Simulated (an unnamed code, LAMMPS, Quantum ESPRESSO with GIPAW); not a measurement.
# Melt-quench, DFT and GIPAW on a model phosphosilicate glass, part 2 of 3

LAMMPS, the unnamed code and Quantum ESPRESSO with GIPAW; PBE.

So far: Making the glass; Relaxation by DFT.

### 2. Relaxation by DFT (continued)

Level of this step: DFT, PBE, plane waves, PAW, scalar-relativistic, relaxation; PAW set soft_1 (unnamed code).

The steps of the relaxation (22 of 29):

| step | energy less that of the first step (eV) | largest force component (eV/Å) | pressure (GPa) | volume (Å³) |
| --- | --- | --- | --- | --- |
| 1 | 0.0000 | 5.1642 | 5.48 | 448.24 |
| 2 | -2.3010 | 2.5247 | 3.21 | 445.58 |
| 4 | -4.3057 | 0.8545 | 0.12 | 452.72 |
| 5 | -4.5998 | 0.5786 | -0.27 | 460.73 |
| 6 | -4.7704 | 0.5568 | 0.10 | 462.47 |
| 8 | -4.8928 | 0.2939 | -0.06 | 462.86 |
| 9 | -4.9199 | 0.1887 | -0.13 | 462.65 |
| 10 | -4.9338 | 0.4735 | 0.06 | 460.76 |
| 12 | -4.9964 | 0.2882 | -0.26 | 460.33 |
| 13 | -5.0281 | 0.5531 | -0.49 | 458.53 |
| 14 | -5.0835 | 0.3354 | -0.13 | 455.80 |
| 16 | -5.1836 | 0.3790 | -0.10 | 458.52 |
| 17 | -5.2132 | 0.9678 | -0.43 | 460.20 |
| 18 | -5.1911 | 0.6051 | 0.42 | 459.21 |
| 20 | -5.2586 | 0.2429 | 0.19 | 459.77 |
| 21 | -5.2628 | 0.0888 | -0.01 | 461.46 |
| 22 | -5.2643 | 0.0541 | -0.02 | 461.42 |
| 24* | -5.4197 | 0.0320 | 0.49 | 461.57 |
| 25 | -5.4355 | 0.1346 | 0.03 | 466.85 |
| 26 | -5.4289 | 0.1523 | -0.02 | 469.51 |
| 28 | -5.4406 | 0.0338 | -0.01 | 469.28 |
| 29* | -5.4602 | 0.0343 | 0.01 | 469.28 |

Relaxation steps marked * repeat the geometry before them on a plane-wave basis chosen anew for their cell, so energy and pressure can jump there. Other such steps can lie between the rows shown. Relaxation steps 18, 26 were tried and not accepted.

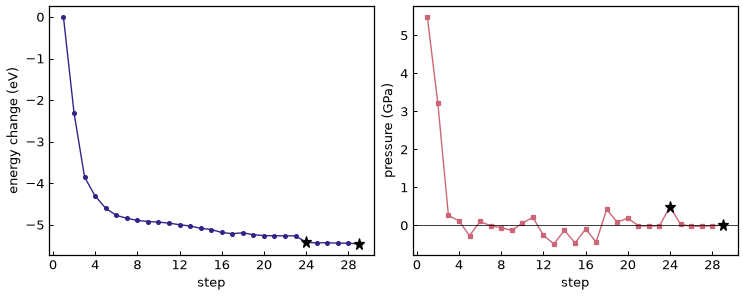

Energy and pressure along the relaxation. Stars mark steps on a basis chosen anew.

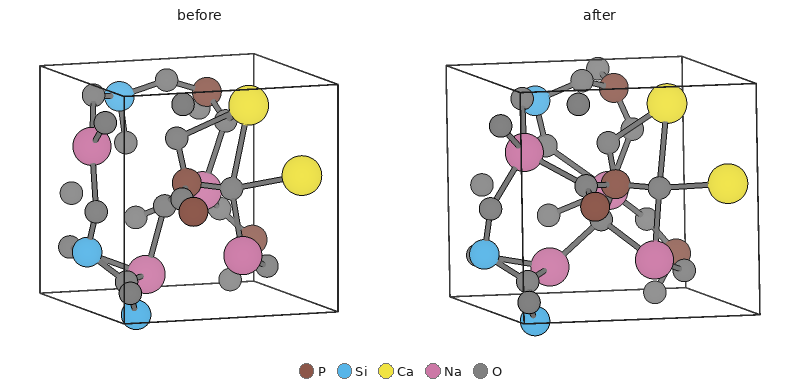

The structure before and after the relaxation, drawn at the same scale. Bonds to atoms that aren't drawn are left out.

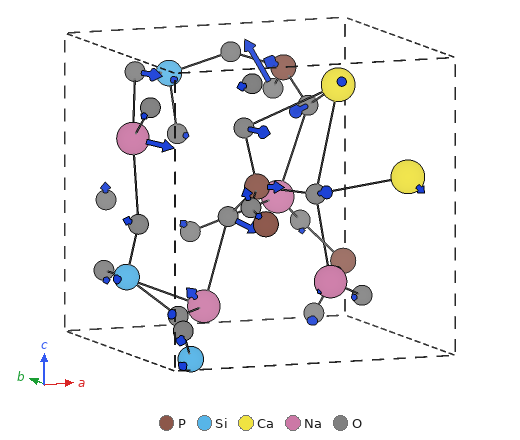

Displacements in the relaxation, scaled, measured against the changing cell; the longest in the cell stands for 1.67 Å. Bonds to atoms that aren't drawn are left out.

| cell as run | before | after | change |
| --- | --- | --- | --- |
| a (Å) | 7.653 | 8.497 | +11.0 % |
| b (Å) | 7.653 | 7.090 | -7.4 % |
| c (Å) | 7.653 | 7.802 | +1.9 % |
| α (°) | 90.00 | 90.83 | +0.9 % |
| β (°) | 90.00 | 92.29 | +2.5 % |
| γ (°) | 90.00 | 87.99 | -2.2 % |
| volume (Å³/atom) | 13.58 | 14.22 | +4.7 % |

The atoms that moved most (Å, as changes of fractional coordinates times the final cell):

| atom | dx | dy | dz | length |
| --- | --- | --- | --- | --- |
| O20 | -0.515 | 0.886 | 1.321 | 1.672 |
| O33 | 0.110 | 1.467 | -0.427 | 1.532 |
| O27 | 0.932 | 0.460 | -0.269 | 1.074 |
| Na11 | 0.829 | -0.461 | -0.206 | 0.971 |
| O30 | 0.727 | -0.344 | -0.403 | 0.900 |
| O19 | 0.096 | -0.856 | 0.175 | 0.879 |
| O26 | 0.472 | -0.651 | -0.055 | 0.806 |
| P1 | -0.222 | 0.654 | 0.113 | 0.700 |

Final coordinates:

```xyz
33
Lattice="8.4939 0.1350 -0.1618 0.1350 7.0885 -0.0526 -0.1618 -0.0526 7.7999" Properties=species:S:1:pos:R:3 pbc="T T T"
P     5.7682    6.5099    6.7555
P     4.3283    2.6808    4.1101
P     7.8499    6.1338    1.1267
P     2.6422    0.2522    3.7683
Si    2.8329    6.2046    6.5203
Si    0.8763    1.2297   -0.1155
Si   -0.2135    3.0792    1.9360
Ca    7.6524    0.9094    4.1910
Ca    6.2766    2.9586    6.6827
Na    5.2005    5.5062    3.4738
Na    1.3447    3.3983    5.2411
Na    2.6295    4.3415    1.1905
Na    5.2178    1.4057    1.6857
O     1.2927    7.1224    3.6459
O     0.1597   -0.0450    0.7182
O    -0.1692    1.7047    6.4413
O     3.6232    6.9879    2.5169
O     6.8923    5.6288   -0.0644
O     5.5096    1.7051    4.0521
O     5.7618    7.9452    7.2118
O     4.3788    5.8675    7.1585
O    -0.1003    2.8007    3.4966
O     2.9206    1.7850    4.2494
O     2.1677    0.5717    7.1954
O     3.3312    6.4823    4.9464
O     1.8900    4.9840    6.8051
O     4.3942    3.5166    5.3857
O     7.0081    6.6706    2.2556
O     1.0709    2.3929    1.0418
O     4.1293    3.4814    2.8214
O     6.8926    2.9571    1.0343
O     0.2162    4.7624    1.6589
O     6.3067    6.1937    5.3847
```

### 3. Electric field gradients

Quadrupolar couplings follow from the ground-state density, with its shape near the nuclei restored by PAW, so they come from a single point.

This step: DFT, PBE, plane waves, PAW, scalar-relativistic, field gradients; PAW set soft_1, on the relaxed atoms.

Input file input.yaml:

```yaml
crystal:
  lattice:
    - [8.49392292, 0.13495719, -0.1618471]
    - [0.13495719, 7.08845907, -0.0526084]
    - [-0.1618471, -0.0526084, 7.79993514]
  atoms:
    - { symbol: P, position: [0.68149297, 0.91198292, 0.88638344] }
    - { symbol: P, position: [0.51395231, 0.37241188, 0.54011099] }
[... 25 atom lines left out ...]
    - { symbol: O, position: [0.81628206, 0.92782675, 0.31237169] }
    - { symbol: O, position: [0.12337577, 0.33625751, 0.13839134] }
    - { symbol: O, position: [0.48558823, 0.48466985, 0.37506553] }
    - { symbol: O, position: [0.80797101, 0.40290998, 0.15208118] }
    - { symbol: O, position: [0.01890162, 0.67310739, 0.21760834] }
    - { symbol: O, position: [0.74231366, 0.86492137, 0.71158883] }
  symmetry: { detect: false }
kpoints:
  mp_grid: { grid: [2, 2, 2] }
scf:
  occupations: { method: fixed }
hamiltonian:
  xc: pbe
  pseudopotentials: { kind: paw, frozen_core: stored, paw: { folder: soft_1 } }
output:
  forces: true
  stress: true
  efg: { quadrupole_moments_barn: { Ca: -0.0408, Na: 0.104, O: -0.02558 } }
  write_density: true
  write_potential: true
  elf: true
  volumetric_format: npy
```

Started as:

```bash
$ dft run input.yaml --threads 4 --pin off --max-ram 16384MiB --backend cpu --events-out ev --progress --plain --runs-dir out
```

Numbers of over 12 decimals in the logs are rounded to 6 here.

Output:

```text
[... set-up, SCF cycles and energies left out ...]
--- PAW observables at the nuclei: V_zz in 10²¹ V/m², potentials from the cell's mean, atoms counted from 1 ---
  atom   1  P  V_zz =    -6.326876   η = 0.9244   by run symmetry: not_imposed
            electrostatic potential = -1486.700376 V   contact ρ = none
  atom   2  P  V_zz =    +6.515048   η = 0.2377   by run symmetry: not_imposed
            electrostatic potential = -1487.721774 V   contact ρ = none
  atom   3  P  V_zz =    -4.305950   η = 0.9353   by run symmetry: not_imposed
            electrostatic potential = -1485.890346 V   contact ρ = none
  atom   4  P  V_zz =    -6.653204   η = 0.6137   by run symmetry: not_imposed
            electrostatic potential = -1487.264651 V   contact ρ = none
  atom   5  Si V_zz =    -5.038793   η = 0.3991   by run symmetry: not_imposed
            electrostatic potential = -1354.420113 V   contact ρ = none
  atom   6  Si V_zz =    +4.038518   η = 0.4301   by run symmetry: not_imposed
            electrostatic potential = -1353.846231 V   contact ρ = none
  atom   7  Si V_zz =    -6.148083   η = 0.7240   by run symmetry: not_imposed
            electrostatic potential = -1355.052409 V   contact ρ = none
  atom   8  Ca V_zz =    -3.303820   η = 0.5345   by run symmetry: not_imposed   C_q = +3.2593 MHz
            electrostatic potential = -2212.124586 V   contact ρ = none
  atom   9  Ca V_zz =    -5.910455   η = 0.2599   by run symmetry: not_imposed   C_q = +5.8309 MHz
            electrostatic potential = -2211.415532 V   contact ρ = none
  atom  10  Na V_zz =    -0.877051   η = 0.7319   by run symmetry: not_imposed   C_q = -2.2055 MHz
            electrostatic potential = -977.219454 V   contact ρ = none
  atom  11  Na V_zz =    -2.230758   η = 0.1809   by run symmetry: not_imposed   C_q = -5.6097 MHz
            electrostatic potential = -977.196283 V   contact ρ = none
  atom  12  Na V_zz =    -1.833244   η = 0.3181   by run symmetry: not_imposed   C_q = -4.6101 MHz
            electrostatic potential = -976.745576 V   contact ρ = none
  atom  13  Na V_zz =    +1.265343   η = 0.6480   by run symmetry: not_imposed   C_q = +3.1820 MHz
            electrostatic potential = -977.401906 V   contact ρ = none
  atom  14  O  V_zz =    +8.883598   η = 0.1233   by run symmetry: not_imposed   C_q = -5.4947 MHz
            electrostatic potential = -619.543858 V   contact ρ = none
  atom  15  O  V_zz =   +14.041322   η = 0.0950   by run symmetry: not_imposed   C_q = -8.6849 MHz
            electrostatic potential = -617.593555 V   contact ρ = none
  atom  16  O  V_zz =    +5.813189   η = 0.1577   by run symmetry: not_imposed   C_q = -3.5956 MHz
            electrostatic potential = -619.380154 V   contact ρ = none
  atom  17  O  V_zz =    +8.657368   η = 0.1554   by run symmetry: not_imposed   C_q = -5.3548 MHz
            electrostatic potential = -619.546268 V   contact ρ = none
  atom  18  O  V_zz =   +13.203669   η = 0.7019   by run symmetry: not_imposed   C_q = -8.1668 MHz
            electrostatic potential = -617.099650 V   contact ρ = none
  atom  19  O  V_zz =    +8.752628   η = 0.2210   by run symmetry: not_imposed   C_q = -5.4137 MHz
            electrostatic potential = -619.493080 V   contact ρ = none
  atom  20  O  V_zz =    +8.890714   η = 0.2273   by run symmetry: not_imposed   C_q = -5.4991 MHz
            electrostatic potential = -618.944793 V   contact ρ = none
  atom  21  O  V_zz =   +11.795465   η = 0.5047   by run symmetry: not_imposed   C_q = -7.2958 MHz
            electrostatic potential = -617.902130 V   contact ρ = none
  atom  22  O  V_zz =    +5.310625   η = 0.4572   by run symmetry: not_imposed   C_q = -3.2847 MHz
            electrostatic potential = -620.287073 V   contact ρ = none
  atom  23  O  V_zz =   +13.411151   η = 0.5975   by run symmetry: not_imposed   C_q = -8.2951 MHz
            electrostatic potential = -617.906289 V   contact ρ = none
  atom  24  O  V_zz =   +10.053004   η = 0.2987   by run symmetry: not_imposed   C_q = -6.2180 MHz
            electrostatic potential = -618.449942 V   contact ρ = none
  atom  25  O  V_zz =   +11.491529   η = 0.3427   by run symmetry: not_imposed   C_q = -7.1078 MHz
            electrostatic potential = -618.215158 V   contact ρ = none
  atom  26  O  V_zz =    +4.813754   η = 0.8046   by run symmetry: not_imposed   C_q = -2.9774 MHz
            electrostatic potential = -620.418372 V   contact ρ = none
  atom  27  O  V_zz =    +8.204992   η = 0.2253   by run symmetry: not_imposed   C_q = -5.0750 MHz
            electrostatic potential = -619.622005 V   contact ρ = none
  atom  28  O  V_zz =    +8.874724   η = 0.0547   by run symmetry: not_imposed   C_q = -5.4892 MHz
            electrostatic potential = -618.638912 V   contact ρ = none
  atom  29  O  V_zz =    +9.051461   η = 0.6324   by run symmetry: not_imposed   C_q = -5.5985 MHz
            electrostatic potential = -618.589980 V   contact ρ = none
  atom  30  O  V_zz =    +8.806967   η = 0.1413   by run symmetry: not_imposed   C_q = -5.4473 MHz
            electrostatic potential = -619.587678 V   contact ρ = none
  atom  31  O  V_zz =    +5.222318   η = 0.0960   by run symmetry: not_imposed   C_q = -3.2301 MHz
            electrostatic potential = -620.252731 V   contact ρ = none
  atom  32  O  V_zz =   +12.036812   η = 0.4464   by run symmetry: not_imposed   C_q = -7.4450 MHz
            electrostatic potential = -617.691248 V   contact ρ = none
  atom  33  O  V_zz =    +8.995389   η = 0.2291   by run symmetry: not_imposed   C_q = -5.5638 MHz
            electrostatic potential = -619.027330 V   contact ρ = none
--- Band table (eV; the first three rows and the last of 8) ---
[...]
```

The job ended after 7.8 s (4 threads of Intel Xeon 6975P-C (Granite Rapids), shared host; peak memory 1.6 GiB; 30 s of CPU time).

The largest coupling is 8.7 MHz, on O15 (bridging P-O-Si).

### 4. The SCF step for GIPAW

gipaw.x reads the ground state of pw.x, so the SCF is repeated there with files that carry the core reconstruction and a tight threshold.

A patched development version of Quantum ESPRESSO. The PAW files were made with ld1.x from the pslibrary 1.0.0 recipes, with GIPAW reconstruction switched on.

Input file scf.in:

```
&control
  calculation = 'scf'
  prefix = 'x'
  outdir = './tmp/'
  pseudo_dir = './'
/
&system
  ibrav = 0
  nat = 33
  ntyp = 5
  ecutwfc = 70
  ecutrho = 420
  nbnd = 104
  nosym = .true.
/
&electrons
  conv_thr = 1.0d-09
  mixing_beta = 0.7
  electron_maxstep = 100
/
ATOMIC_SPECIES
  P 30.974 P.pbe-n-kjpaw_psl.1.0.0-gipaw.UPF
  Si 28.085 Si.pbe-n-kjpaw_psl.1.0.0-gipaw.UPF
  Ca 40.078 Ca.pbe-spn-kjpaw_psl.1.0.0-gipaw.UPF
  Na 22.990 Na.pbe-spn-kjpaw_psl.1.0.0-gipaw.UPF
  O 15.999 O.pbe-n-kjpaw_psl.1.0.0-gipaw.UPF
CELL_PARAMETERS angstrom
  8.49392292 0.13495719 -0.16184710
  0.13495719 7.08845907 -0.05260840
  -0.16184710 -0.05260840 7.79993514
ATOMIC_POSITIONS crystal
  P 0.68149297 0.91198292 0.88638344
  P 0.51395231 0.37241188 0.54011099
  P 0.91390946 0.84918324 0.16914646
  P 0.31987631 0.03312582 0.48998058
  Si 0.33578379 0.87521693 0.84881504
  Si 0.10021712 0.17148615 -0.01156622
  Si -0.02730587 0.43677593 0.25058993
  Ca 0.90971172 0.11511215 0.55696614
  Ca 0.74911586 0.40960833 0.87506938
  Na 0.60886954 0.76862412 0.46317871
  Na 0.16359267 0.48133561 0.67858430
  Na 0.30302455 0.60791699 0.16301584
  Na 0.61568717 0.18828908 0.23016879
  O 0.14530157 1.00556943 0.47722211
  O 0.02065501 -0.00605644 0.09246247
  O -0.00808166 0.24678033 0.82731556
  O 0.41743129 0.98037285 0.33795276
  O 0.79931691 0.77895649 0.01358614
  O 0.65515372 0.23203740 0.53465913
  O 0.67866036 1.11497015 0.94620499
  O 0.52021690 0.82478836 0.93411547
  O -0.00955521 0.39863063 0.45078105
  O 0.35043901 0.24925083 0.55375541
  O 0.27159628 0.08237872 0.92868744
  O 0.39005464 0.91187614 0.64840594
  O 0.22811094 0.70532145 0.88194970
  O 0.52295030 0.49137867 0.70464152
  O 0.81628206 0.92782675 0.31237169
  O 0.12337577 0.33625751 0.13839134
  O 0.48558823 0.48466985 0.37506553
  O 0.80797101 0.40290998 0.15208118
  O 0.01890162 0.67310739 0.21760834
  O 0.74231366 0.86492137 0.71158883
K_POINTS automatic
  2 2 2 1 1 1
```

Started as:

```bash
$ mpirun -np 4 pw.x -nk 2 -in scf.in > scf.out
```

Output:

```text
bravais-lattice index     =            0
     lattice parameter (alat)  =      16.0561  a.u.
     unit-cell volume          =    3166.8313 (a.u.)^3
     number of atoms/cell      =           33
     number of atomic types    =            5
     number of electrons       =       208.00
     number of Kohn-Sham states=          104
     kinetic-energy cutoff     =      70.0000  Ry
     charge density cutoff     =     420.0000  Ry
     scf convergence threshold =      1.0E-09
     mixing beta               =       0.7000
     number of iterations used =            8  plain     mixing
     Exchange-correlation= SLA-PW-PBX-PBC
                           (   1   4   3   4   0   0   0)
[...]
P                 5.00    30.97400     P ( 1.00)
     Si                4.00    28.08500     Si( 1.00)
     Ca               10.00    40.07800     Ca( 1.00)
     Na                9.00    22.99000     Na( 1.00)
     O                 6.00    15.99900     O ( 1.00)

     No symmetry found
[...]
number of k points=     4
[...]
Dense  grid:   460395 G-vectors     FFT dimensions: ( 108,  90, 100)

     Smooth grid:   250623 G-vectors     FFT dimensions: (  90,  72,  80)

     Check: negative core charge=   -0.000001

     Initial potential from superposition of free atoms

     starting charge     207.9628, renormalised to     208.0000
     Starting wfcs are  144 randomized atomic wfcs

     Self-consistent Calculation

     iteration #  1     ecut=    70.00 Ry     beta= 0.70
     Davidson diagonalization with overlap
     ethr =  1.00E-02,  avg # of iterations =  2.0

     total energy              =   -1895.69871709 Ry
     estimated scf accuracy    <      10.69196102 Ry

     iteration #  2     ecut=    70.00 Ry     beta= 0.70
     Davidson diagonalization with overlap
     ethr =  5.14E-03,  avg # of iterations =  6.8

     total energy              =   -1900.81358087 Ry
     estimated scf accuracy    <       8.52770403 Ry

     iteration #  3     ecut=    70.00 Ry     beta= 0.70
     Davidson diagonalization with overlap
     ethr =  4.10E-03,  avg # of iterations =  2.0

     total energy              =   -1900.47015635 Ry
     estimated scf accuracy    <       2.35618160 Ry

     iteration #  4     ecut=    70.00 Ry     beta= 0.70
     Davidson diagonalization with overlap
     ethr =  1.13E-03,  avg # of iterations =  6.0

     total energy              =   -1902.77981045 Ry
     estimated scf accuracy    <       1.42883528 Ry

     iteration #  5     ecut=    70.00 Ry     beta= 0.70
     Davidson diagonalization with overlap
     ethr =  6.87E-04,  avg # of iterations =  1.0

     total energy              =   -1902.19852791 Ry
     estimated scf accuracy    <       0.90838073 Ry

     iteration #  6     ecut=    70.00 Ry     beta= 0.70
     Davidson diagonalization with overlap
     ethr =  4.37E-04,  avg # of iterations =  8.5

     total energy              =   -1902.64631826 Ry
     estimated scf accuracy    <       1.04218061 Ry

[...]
total energy              =   -1902.68877006 Ry
[...]
iteration # 31     ecut=    70.00 Ry     beta= 0.70
     Davidson diagonalization with overlap
     ethr =  2.40E-11,  avg # of iterations =  5.0

     total energy              =   -1902.68877007 Ry
     estimated scf accuracy    <       0.00000001 Ry

     iteration # 32     ecut=    70.00 Ry     beta= 0.70
     Davidson diagonalization with overlap
     ethr =  6.46E-12,  avg # of iterations =  6.5

     total energy              =   -1902.68877007 Ry
     estimated scf accuracy    <          2.6E-09 Ry

     iteration # 33     ecut=    70.00 Ry     beta= 0.70
     Davidson diagonalization with overlap
     ethr =  1.27E-12,  avg # of iterations =  8.0

     End of self-consistent calculation
     [one-electron energies left out]

!    total energy              =   -1902.68877008 Ry
     total all-electron energy =    -11511.333641 Ry
     estimated scf accuracy    <          7.9E-10 Ry

     The total energy is the sum of the following terms:
     one-electron contribution =    -751.88665204 Ry
     hartree contribution      =     482.52770989 Ry
     xc contribution           =    -271.87801365 Ry
     ewald contribution        =    -714.65763743 Ry
     one-center paw contrib.   =    -646.79417683 Ry

     convergence has been achieved in  33 iterations
[...]
JOB DONE.
```

(Part 2 of 3 ends here.)

[Banner, clock, file and message-heading lines were taken out of the pw.x and gipaw.x logs.]

[Logs are printed without paths, hosts, clocks, repeated set-up lines and the standing remarks that a program may print on its own settings, such as how far it seeks lower states.]

[Hosts, paths, dates, database ids (printed as entryN), source tags and the programs' standing remarks are cut or masked in the printed files.]

[Where a shifted k mesh is named, it is that of the shielding runs; field gradients and relaxations by the unnamed code can have run on the unshifted mesh.]

[This study's Quantum ESPRESSO runs used a patched development version (8.0dev).]
